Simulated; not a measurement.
# Calculations on C$_{3}$H$_{7}$FSSi

### Relaxation

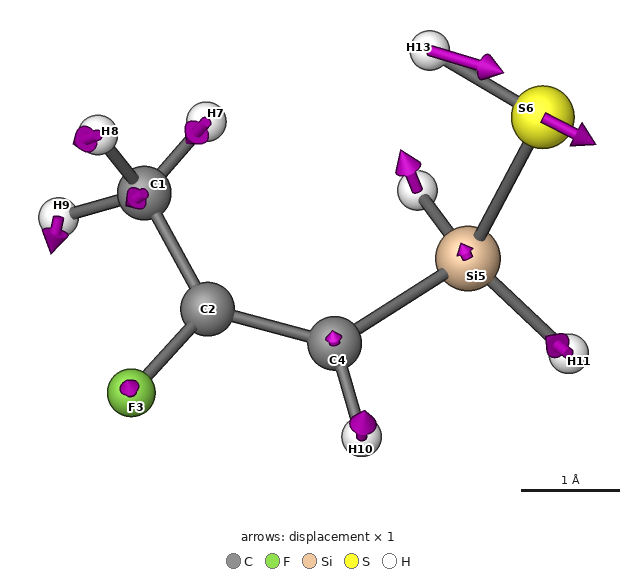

A relaxation of C$_{3}$H$_{7}$FSSi. The starting structure is drawn; purple arrows show the displacements, at their true length. The two geometries are superimposed by the best rigid fit.

The picture is a ball-and-stick view, seen face on.

The run was meant to prepare an end point of a later path (hydrogen shift) calculation, from a guessed geometry; whether the relaxed structure still is that end point isn't judged here.

Level of theory: RKS B3LYP-D4/def2-SVP. (no spin polarisation; force threshold 0.02 eV/Å; at most 50 steps)

Atoms of which element are displaced furthest, and by how much?

Hydrogen: up to 0.92 Å, against 0.62 Å for sulfur.

What happened in the run?

The atom that moves furthest after the best rigid fit is an H atom (0.92 Å). Largest moves by element: H 0.92 Å, S 0.62 Å, C 0.33 Å, F 0.23 Å, Si 0.19 Å. Near-neighbour distances that change, for instance: C–C 1.431 → 1.491 Å, C–H 1.156 → 1.103 Å, C–H 1.064 → 1.097 Å, S–Si 2.137 → 2.166 Å. Bond angles that change, for instance: S–Si–H 111.3° → 103.1°, C–Si–S 105.4° → 111.4°, H–C–H 104.5° → 109.2°. Among other motions, groups turn about C–Si by about 30°. Over 19 geometry steps the energy falls by 8.14 kcal/mol. The largest force component goes from 3.1 to 0.016 eV/Å.

### Relaxation

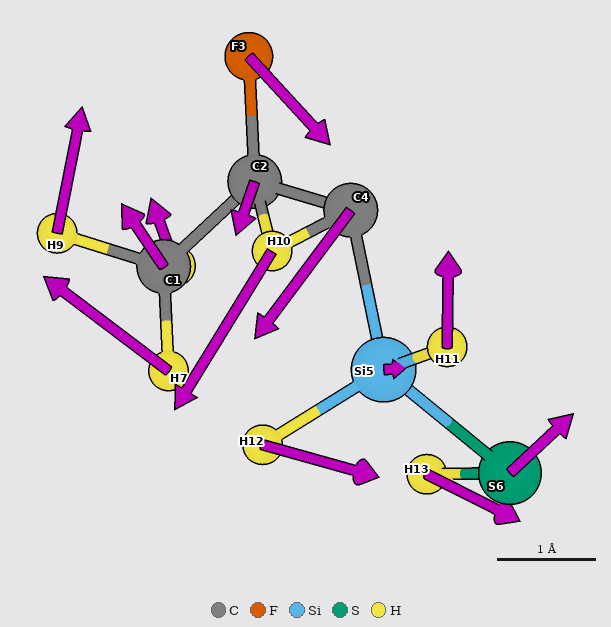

A relaxation of C3H7FSSi. The starting structure is drawn; purple arrows show the displacements, at their true length. The two geometries are superimposed by the best rigid fit.

The picture is a ball-and-stick view, seen from a free direction.

The run was meant to prepare an end point of a later path (hydrogen shift) calculation, from a guessed geometry; whether the relaxed structure still is that end point isn't judged here.

Computed with RKS B3LYP-D4/def2-SVP. (no spin polarisation; force threshold 0.02 eV/Å; at most 50 steps)

What did the optimiser do to the structure, and how much energy did it gain?

The atom that moves furthest after the best rigid fit is an H atom (1.92 Å). By element the largest moves are H 1.92 Å, C 1.66 Å, F 1.26 Å, S 0.91 Å, Si 0.24 Å. Some distances before and after: C–H 1.090 → 2.073 Å, H–Si 1.890 → 2.590 Å, C–H 0.909 → 1.094 Å, C–C 1.431 → 1.490 Å. Bonds break, among them: C–H (1.09 → 2.07 Å). Bond angles that change, for instance: C–C–H 53.5° → 116.5°, Si–C–H 78.0° → 119.8°, C–Si–S 105.4° → 113.1°. Over 21 accepted moves (23 points after the start) the energy falls by 610.6 kJ/mol. The largest force component goes from 13 to 0.011 eV/Å. The line search rejected the trial steps at points 13, 17 of the run, counted from 0. The run took 92 s on 2 threads of Arm Neoverse V2 (shared host), peak memory 0.32 GiB.

### Path

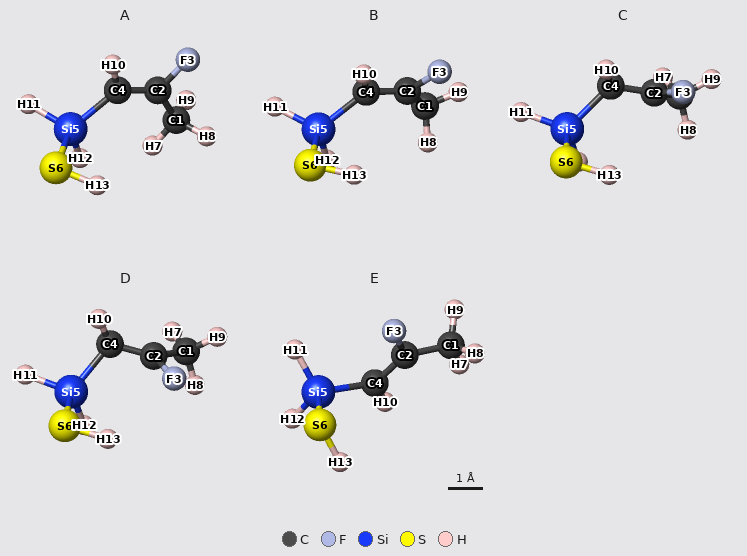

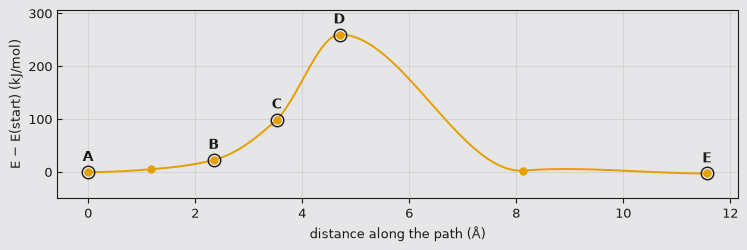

A nudged-elastic-band calculation for C$_{3}$H$_{7}$FSSi. Images are numbered from 0 (start) to 6 (end). Frames A to E are images 0, 2, 3, 4, 6. Style: ball-and-stick. Shown at a tilt.

Theory: RKS B3LYP-D4/def2-SVP. Settings: 5 movable images; climbing image; force threshold 0.05 eV/Å; iteration limit 60; starting path through a guess of the saddle point.

What happens along the path, and what is the barrier?

The highest point, image 4, lies 260.1 kJ/mol above the start and 262.7 kJ/mol above the end; the end is at −2.6 kJ/mol relative to the start. No bond forms or breaks between the ends. Among the angles between lasting bonds that change up to the highest image: C2–C4–Si5 127.9° → 114.2°, Si5–C4–H10 117.0° → 106.6°. The band converged in 53 iterations. The largest component of the band force went from 21 to 0.049 eV/Å. The climbing image converged on the top of the path. Its vibrational analysis gives 2 imaginary modes over 30i cm⁻¹, so it isn't confirmed as a transition state.
